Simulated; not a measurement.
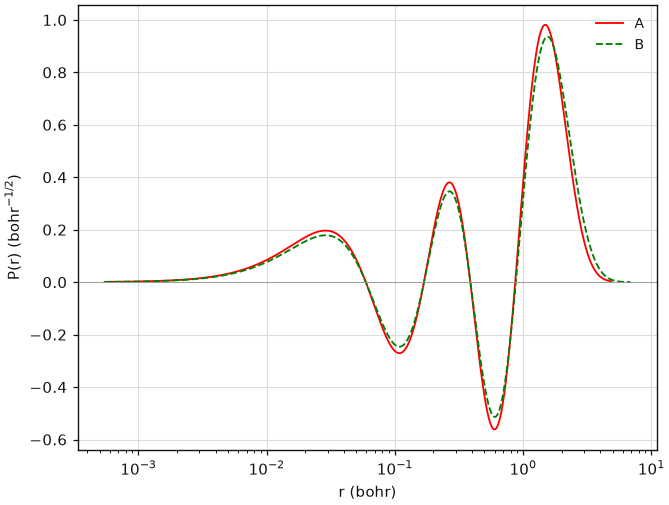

Two charge states of uranium were computed: U⁵⁺ in [Rn] 5f1 (high spin); U⁸⁺ in [Xe] 4f14 5d10 6s2 6p4 (high spin). All numbers are computed, not measured: scalar-relativistic Kohn-Sham, PBE, spin-polarised, spherical densities, finite nucleus (the in-house radial solver).

The plot shows P(r) = r R(r) of the 6p down orbital in both runs (large components where relativistic).

> Assign A and B.

A is U⁸⁺ in [Xe] 4f14 5d10 6s2 6p4 (high spin) (⟨r⟩ = 1.57 bohr, eigenvalue −112.3 eV); B is U⁵⁺ in [Rn] 5f1 (high spin) (⟨r⟩ = 1.68 bohr, eigenvalue −71.5 eV). Fewer electrons screen less, so the orbital shrinks.

Cost: of two timed runs behind this, the shorter took 0.38 s of wall time and the longer 0.44 s, on one thread (processor not recorded).
